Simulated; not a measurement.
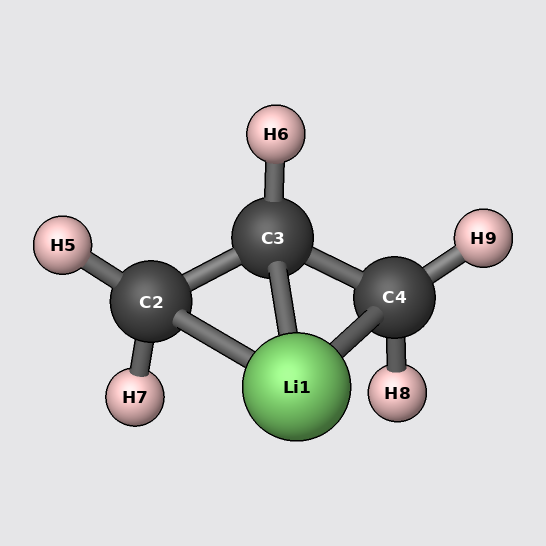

The questions are on Mulliken charges. The computed structure is the end point of a PBE0-D4/def2-TZVP optimisation. No frequency run is at hand to confirm it as a minimum. Level of theory: RKS PBE0-D4/def2-TZVP.

### Which atom carries the highest charge (most positive or least negative)?

Li1 (0.72 e).

### And the lowest?

C2, C4 (−0.67 e).

List the Mulliken charges.

```tsv
atom	value (e)
Li1	0.72
C2	−0.67
C3	−0.06
C4	−0.67
H5	0.13
H6	0.11
H7	0.16
H8	0.16
H9	0.13
```

Mulliken values depend strongly on the basis set and can even reverse the polarity of a bond.

The PBE0-D4/def2-TZVP run behind this (9 atoms in its input) needed 17 s of wall time on 2 threads of Intel Xeon Platinum 8259CL. The host was shared, so the time is rough. The program was a development build.
